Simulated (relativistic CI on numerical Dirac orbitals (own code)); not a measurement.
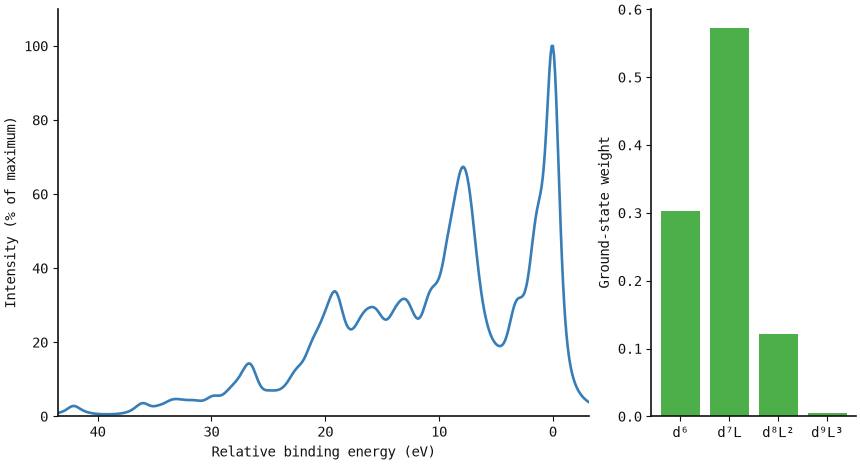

3p photoemission of nominal Ni⁴⁺ (d⁶) with Δ = −0.6, U_dd = 7.8, U_pd = 9.9, 10Dq = 1.95 (ligand 1.1), V(eg) = 2.3, V(t2g) = −1.19 eV, final-state hopping scaled by 0.8. Charge-transfer multiplet model of a cubic metal–ligand cluster, up to 3 ligand holes (L), atomic integrals computed for Dirac–Coulomb–Breit ions and scaled by 0.9, 20 K, Voigt broadening (Lorentzian 0.9 eV, Gaussian 0.8 eV). Energies are counted from the highest peak in the lower part of the range.

Question: Describe the spectrum and the ground state.

Answer: The main maxima lie at 0.0 eV (100), 7.9 eV (67), 13.1 eV (32), 15.9 eV (30), 19.2 eV (34) and 26.7 eV (14), heights in % of the largest. The ground state is 30 % d⁶, 57 % d⁷L and 12 % d⁸L², with 6.83 d electrons and S = 0.05.
